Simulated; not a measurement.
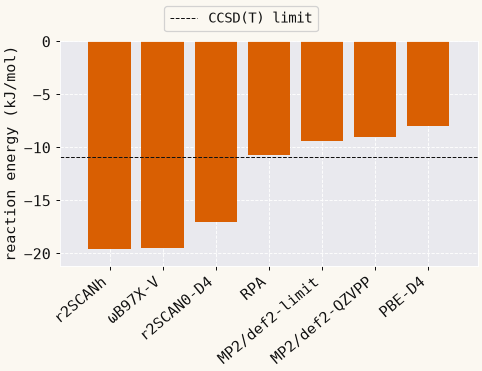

Electronic reaction energy of Si₃NH₇S ([SiH3]N([SiH3])[Si]S) [singlet] + NH₃ (N) → SiNH₃S (N[Si]S) [singlet] + Si₂NH₇ ([SiH3]N[SiH3]) (SMILES in brackets) at several levels (functionals in def2-TZVPP unless a basis is named), isolated molecules at PBE0-D4 triple-zeta geometries, minima by their frequencies, no zero-point or thermal terms. The line is frozen-core CCSD(T) at the basis limit (MP2 extrapolated from triple and quadruple zeta, plus CCSD(T) less MP2 in a smaller set). RPA holds a correlation term that converges slowly with the basis, so part of the distance to the limit is basis error. No dispersion term is added to r2SCANh. The distance of MP2/def2-QZVPP to the limit includes basis error.

> What do zero-point energy and temperature add?

Zero-point change 2.7 kJ/mol; at 298.15 K and 1 bar the CCSD(T) limit plus thermal terms gives an enthalpy of reaction of −11.1 and a free energy of −20.9 kJ/mol (harmonic PBE0-D4 modes, ideal gas).

> Give the values.

```tsv
level	kJ/mol	less CCSD(T) limit
r2SCANh	−19.6	−8.7
ωB97X-V	−19.4	−8.5
r2SCAN0-D4	−17.1	−6.1
RPA	−10.7	0.2
MP2/def2-limit	−9.4	1.5
MP2/def2-QZVPP	−9.0	1.9
PBE-D4	−8.0	2.9
CCSD(T) limit	−10.9	0.0
```

Caveats: one conformer of each flexible molecule.
